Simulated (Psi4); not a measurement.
**Run report: PH3O, excited-state calculation**

PH3O, SMILES O=[PH3], computed with TDA (wB97X)/def2-TZVP, RKS (Psi4 1.11).

The geometry comes from this level: GFN2-xTB.

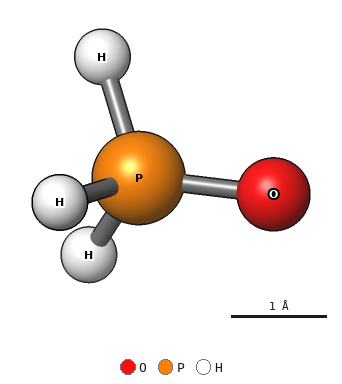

The input geometry (ball-and-stick view, seen at a tilt).

Input file (input.dat)
```python
memory 1.6 GB

molecule {
  0 1
  O     -2.61152592    -0.62034039     1.00712954
  P     -0.11056788    -0.02768449     0.04257553
  H      1.52512237     1.06743070     1.77520872
  H      1.25413564    -2.07552400    -0.85961752
  H     -0.05716422     1.65611818    -1.96529627
  units au
  symmetry c1
}

set {
  basis                def2-TZVP
  reference            rks
  puream               true
  scf_type             pk
  dft_radial_points    99
  dft_spherical_points 590
  save_jk              true
}

from psi4.driver.procrouting.response.scf_response import tdscf_excitations
e_tot, wfn = energy('wb97x', return_wfn=True)
states = tdscf_excitations(wfn, states=5, tda=True)
```

Run on 1 thread of Intel Xeon (Sapphire Rapids), 16 GiB of memory available, shared host.

Launch command:
```bash
psi4 input.dat output.dat -n 1
```

Log
```
Psi4 1.11 release

   => Loading Basis Set <=

    Name: DEF2-TZVP
    Role: ORBITAL
    Keyword: BASIS

         ---------------------------------------------------------
                                   SCF
                              RKS Reference
                        1 Threads,   1525 MiB Core
         ---------------------------------------------------------

  ==> Geometry <==

    Molecular point group: c1
    Full point group: C1

    Geometry (in Bohr), charge = 0, multiplicity = 1:

       Center              X                  Y                   Z               Mass
    ------------   -----------------  -----------------  -----------------  -----------------
         O           -1.762343766417    -0.417774820515     0.679683016319    15.994914619570
         P            0.738614273583     0.174881079485    -0.284870993681    30.973761998420
         H            2.374304523583     1.269996269485     1.447762196319     1.007825032230
         H            2.103317793583    -1.872958430515    -1.187064043681     1.007825032230
         H            0.792017933583     1.858683749485    -2.292742793681     1.007825032230

  Running in c1 symmetry.

  Rotational constants: A =      3.54125  B =      0.60231  C =      0.60213 [cm^-1]
  Rotational constants: A = 106164.02454  B =  18056.87787  C =  18051.37449 [MHz]
  Nuclear repulsion =   66.903001442541282

  Charge       = 0
  Multiplicity = 1
  Electrons    = 26
  Nalpha       = 13
  Nbeta        = 13

  ==> Algorithm <==

  SCF Algorithm Type is PK.
  DIIS enabled.
  MOM disabled.
  Fractional occupation disabled.
  Guess Type is SAD.
  Energy threshold   = 1.00e-06
  Density threshold  = 1.00e-06
  Integral threshold = 1.00e-12

  ==> Primary Basis <==

  Basis Set: DEF2-TZVP
    Blend: DEF2-TZVP
    Number of shells: 36
    Number of basis functions: 86
    Number of Cartesian functions: 96
    Spherical Harmonics?: true
    Max angular momentum: 3

  ==> DFT Potential <==

   => LibXC <=

    Version 7.1.2

   => Composite Functional: WB97X <=

    wB97X Hyb-GGA Exchange-Correlation Functional

    Deriv               =              1
    GGA                 =           TRUE
    Meta                =          FALSE

    Exchange Hybrid     =           TRUE
    MP2 Hybrid          =          FALSE

   => Exchange-Correlation Functionals <=

    1.0000   wB97X range-separated functional

   => Exact (HF) Exchange <=

    0.8423            HF,LR [omega = 0.3000]
    0.1577               HF

   => LibXC Density Thresholds  <==

    XC_HYB_GGA_XC_WB97X:  1.00E-14

   => Molecular Quadrature <=

    Radial Scheme          =       TREUTLER
    Pruning Scheme         =           NONE
    Nuclear Scheme         =       TREUTLER

    Blocking Scheme        =         OCTREE
    BS radius alpha        =              1
    Pruning alpha          =              1
    Radial Points          =             99
    Spherical Points       =            590
    Total Points           =         279816
    Total Blocks           =           2079
    Max Points             =            256
    Max Functions          =             86
    Weights Tolerance      =       1.00E-15

  ==> Integral Setup <==

  Using in-core PK algorithm.
   Calculation information:
      Number of atoms:                   5
      Number of AO shells:              36
      Number of primitives:             65
      Number of atomic orbitals:        96
      Number of basis functions:        86

      Integral cutoff                 1.00e-12
      Number of threads:                 1

  Performing in-core PK
  Using 20998233 doubles for integral storage.
  We computed 218063 shell quartets total.
  Whereas there are 222111 unique shell quartets.

  Computing range-separated integrals for PK
  We computed 218063 wK shell quartets total.
  Whereas there are 222111 wK unique shell quartets.

  ==> DiskJK: Disk-Based J/K Matrices <==

    J tasked:                  Yes
    K tasked:                  Yes
    wK tasked:                 Yes
    Omega:               3.000E-01
    Memory [MiB]:              542
    Schwarz Cutoff:          1E-12

  Cached 100.0% of DFT collocation blocks in 0.587 [GiB].

  Minimum eigenvalue in the overlap matrix is 2.6022310781E-03.
  Reciprocal condition number of the overlap matrix is 4.9947623509E-04.
    Using symmetric orthogonalization.

  ==> Pre-Iterations <==

  SCF Guess: Superposition of Atomic Densities via on-the-fly atomic UHF (no occupation information).

   -------------------------
    Irrep   Nso     Nmo
   -------------------------
     A         86      86
   -------------------------
    Total      86      86
   -------------------------

  ==> Iterations <==

                        Total Energy        Delta E     RMS |[F,P]|

   @RKS iter SAD:  -418.14889581908614   -4.18149e+02   0.00000e+00
   @RKS iter   1:  -418.19099318577815   -4.20974e-02   8.69909e-03 ADIIS/DIIS
   @RKS iter   2:  -418.00070954470709    1.90284e-01   1.20363e-02 ADIIS/DIIS
   @RKS iter   3:  -418.39602615808633   -3.95317e-01   8.43758e-04 ADIIS/DIIS
   @RKS iter   4:  -418.39754957454159   -1.52342e-03   1.98441e-04 ADIIS/DIIS
   @RKS iter   5:  -418.39772071494127   -1.71140e-04   3.91434e-05 DIIS
   @RKS iter   6:  -418.39773322550690   -1.25106e-05   8.79091e-06 DIIS
   @RKS iter   7:  -418.39773390539921   -6.79892e-07   2.42310e-06 DIIS
   @RKS iter   8:  -418.39773396048940   -5.50902e-08   5.35628e-07 DIIS
  Energy and wave function converged.

  ==> Post-Iterations <==

   Electrons on quadrature grid:
      Ntotal   =   25.9999999967 ; deviation = -3.333e-09

    Orbital Energies [Eh]
    ---------------------

    Doubly Occupied:

       1A    -77.117421     2A    -19.145145     3A     -6.705034
       4A     -4.864197     5A     -4.864189     6A     -4.862465
       7A     -1.105207     8A     -0.775632     9A     -0.564884
      10A     -0.564533    11A     -0.494304    12A     -0.397152
      13A     -0.397077

    Virtual:

      14A      0.088929    15A      0.107529    16A      0.141146
      17A      0.141606    18A      0.246920    19A      0.247006
      20A      0.356979    21A      0.388565    22A      0.388836
      23A      0.399188    24A      0.425568    25A      0.425672
      26A      0.531918    27A      0.593013    28A      0.646730
      29A      0.646925    30A      0.705963    31A      0.706531
      32A      0.820345    33A      0.926346    34A      1.184243
      35A      1.221704    36A      1.221759    37A      1.241263
      38A      1.241433    39A      1.347040    40A      1.360753
      41A      1.361193    42A      1.441541    43A      1.528924
      44A      1.529043    45A      1.641835    46A      1.687497
      47A      1.687653    48A      1.778801    49A      1.779258
      50A      1.943764    51A      1.996696    52A      1.998251
      53A      2.114030    54A      2.163747    55A      2.164848
      56A      2.187192    57A      2.337396    58A      2.373146
      59A      2.373712    60A      2.595184    61A      2.672361
      62A      2.673765    63A      2.764588    64A      2.892718
      65A      2.893877    66A      3.014096    67A      3.014162
      68A      3.047399    69A      3.875276    70A      5.289929
      71A      5.298640    72A      5.402310    73A      5.402583
      74A      5.473368    75A      5.473508    76A      5.741164
      77A      6.448040    78A      6.448192    79A      6.784652
      80A      6.784671    81A      7.035041    82A      7.426117
      83A      7.426628    84A      7.947637    85A     15.650428
      86A     43.441887

    Final Occupation by Irrep:
              A
    DOCC [    13 ]
    NA   [    13 ]
    NB   [    13 ]

  @RKS Final Energy:  -418.39773396048940

   => Energetics <=

    Nuclear Repulsion Energy =             66.9030014425412816
    One-Electron Energy =                -710.3323670461106758
    Two-Electron Energy =                 249.5345286723204197
    DFT Exchange-Correlation Energy =     -24.5028970292404509
    Empirical Dispersion Energy =           0.0000000000000000
    VV10 Nonlocal Energy =                  0.0000000000000000
    Total Energy =                       -418.3977339604894041

Computation Completed

Properties will be evaluated at   0.000000,   0.000000,   0.000000 [a0]

Properties computed using the SCF density matrix

 Multipole Moments:

 ------------------------------------------------------------------------------------
     Multipole            Electronic (a.u.)      Nuclear  (a.u.)        Total (a.u.)
 ------------------------------------------------------------------------------------

 L = 1.  Multiply by 2.5417464519 to convert [e a0] to [Debye]
 Dipole X            :         -0.9035274            2.2501042            1.3465768
 Dipole Y            :         -0.2186628            0.5367392            0.3180764
 Dipole Z            :          0.3481563           -0.8676454           -0.5194892
 Magnitude           :                                                    1.4779414

 ------------------------------------------------------------------------------------

	total time  =         10 seconds =       0.17 minutes

******************************************************************************************
**********                               WARNING                                **********
**********       The names of excited state variables changed between 1.5       **********
**********     and 1.6. For a quick solution, remove the symmetry specifier     **********
**********   from the variable name. For full details, see 'Notes on Psivars'   **********
**********                        in the documentation.                         **********
******************************************************************************************

         ---------------------------------------------------------
                         TDSCF excitation energies
         ---------------------------------------------------------

  ==> Options <==

     Residual threshold  : 1.0000e-04
     Initial guess       : denominators
     Reference           : RHF
     Solver type         : TDA (Davidson)

  ==> Requested Excitations <==

      5 singlet states with A symmetry

  ==> Seeking the lowest 5 singlet states with A symmetry

                         Generalized Davidson Solver

  ==> Options <==

    Max number of iterations        = 60
    Eigenvector tolerance           = 1.0000e-04
    Max number of expansion vectors = 1000

  => Iterations <=
                           Max[D[value]]     Max[|R|]   # vectors
  DavidsonSolver iter   1:   3.18846e-01  5.47214e-02     20
  DavidsonSolver iter   2:   5.46244e-03  1.61509e-02     25
  DavidsonSolver iter   3:   1.10387e-04  3.09875e-03     30
  DavidsonSolver iter   4:   5.30930e-06  6.90402e-04     35
  DavidsonSolver iter   5:   2.81625e-07  1.91148e-04     40
  DavidsonSolver iter   6:   2.00869e-08  9.52556e-05     42      Converged

******************************************************************************************
**********                               WARNING                                **********
**********  Length-gauge rotatory strengths are **NOT** gauge-origin invariant  **********
******************************************************************************************

                                    Excitation Energy         Total Energy        Oscillator Strength             Rotatory Strength
     #   Sym: GS->ES (Trans)        au              eV              au          au (length)    au (velocity)    au (length)    au (velocity)
    ---- -------------------- --------------- --------------- --------------- --------------- --------------- --------------- ---------------
     1        A->A (1 A)       0.25658         6.98195        -418.14115       0.0099          0.0164         -0.0001         -0.0001
     2        A->A (1 A)       0.25666         6.98395        -418.14108       0.0099          0.0164          0.0001          0.0001
     3        A->A (1 A)       0.30903         8.40905        -418.08871       0.0000          0.0000         -0.0000         -0.0000
     4        A->A (1 A)       0.31402         8.54501        -418.08371       0.0399          0.0345          0.0006          0.0006
     5        A->A (1 A)       0.31426         8.55135        -418.08348       0.0422          0.0362         -0.0006         -0.0005

Contributing excitations
Only contributions with abs(coeff) > 1.00e-01 will be printed:

Excited State    1 (1 A):   0.25658 au   177.58 nm f = 0.0099
  Sums of squares: Xssq =  1.000000e+00
     13a  ->  14a    -0.987259 (97.468%)
     13a  ->  15a    -0.105948 ( 1.122%)

Excited State    2 (1 A):   0.25666 au   177.53 nm f = 0.0099
  Sums of squares: Xssq =  1.000000e+00
     12a  ->  14a     0.987314 (97.479%)
     12a  ->  15a     0.105520 ( 1.113%)

Excited State    3 (1 A):   0.30903 au   147.44 nm f = 0.0000
  Sums of squares: Xssq =  1.000000e+00
     12a  ->  16a     0.709977 (50.407%)
     13a  ->  17a     0.684662 (46.876%)

Excited State    4 (1 A):   0.31402 au   145.10 nm f = 0.0399
  Sums of squares: Xssq =  1.000000e+00
     12a  ->  15a    -0.200833 ( 4.033%)
     12a  ->  16a    -0.233893 ( 5.471%)
     13a  ->  14a    -0.115063 ( 1.324%)
     13a  ->  15a     0.896879 (80.439%)
     13a  ->  17a     0.232535 ( 5.407%)

Excited State    5 (1 A):   0.31426 au   144.99 nm f = 0.0422
  Sums of squares: Xssq =  1.000000e+00
     12a  ->  14a     0.114666 ( 1.315%)
     12a  ->  15a    -0.902588 (81.467%)
     12a  ->  17a     0.220352 ( 4.855%)
     13a  ->  15a    -0.204137 ( 4.167%)
     13a  ->  16a     0.225776 ( 5.097%)

******************************************************************************************
**********                               WARNING                                **********
**********       The names of excited state variables changed between 1.5       **********
**********     and 1.6. For a quick solution, remove the symmetry specifier     **********
**********   from the variable name. For full details, see 'Notes on Psivars'   **********
**********                        in the documentation.                         **********
******************************************************************************************

    Psi4 run time: 0:00:36.47
```

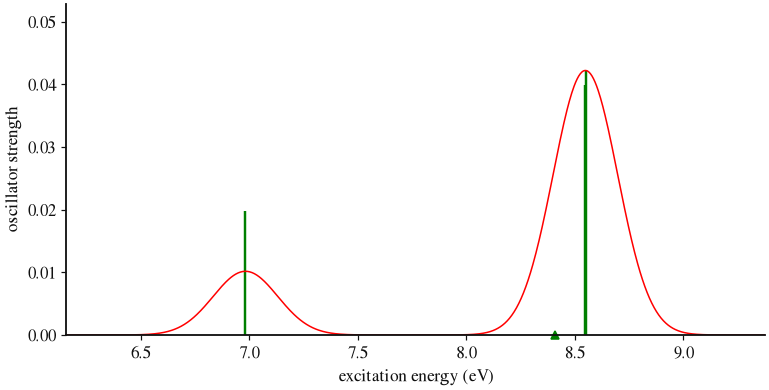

Computed excitations as sticks (degenerate states added up, dark ones marked on the axis), with a Gaussian envelope of 0.35 eV full width at half maximum, scaled to the tallest. Of the 5 states the lowest lies at 6.98 eV (f = 0.010); the strongest line is at 8.55 eV, or 145 nm (f = 0.042).

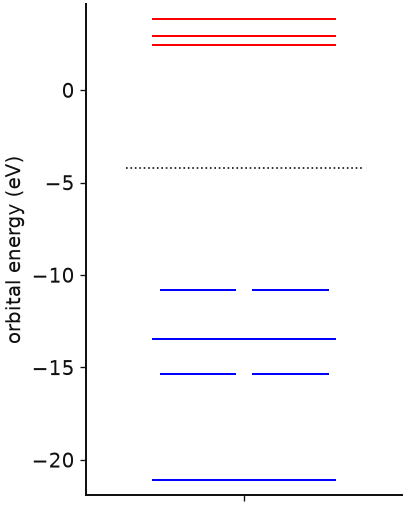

Orbital energies near the frontier; the dotted line parts filled from empty levels, and levels within 0.02 eV of each other stand side by side. Highest filled −10.80 eV, lowest empty 2.42 eV, 13.22 eV apart.

Key numbers

```json
{"quantity": "outcome", "value": "converged"}
{"quantity": "total energy", "value": "−418.397734 hartree"}
{"quantity": "basis functions", "value": "86"}
{"quantity": "HOMO", "value": "−10.81 eV"}
{"quantity": "LUMO", "value": "2.42 eV"}
{"quantity": "dipole moment", "value": "3.76 D"}
{"quantity": "lowest excitation", "value": "6.98 eV"}
{"quantity": "wall time", "value": "39 s"}
{"quantity": "peak memory", "value": "0.99 GiB"}
```
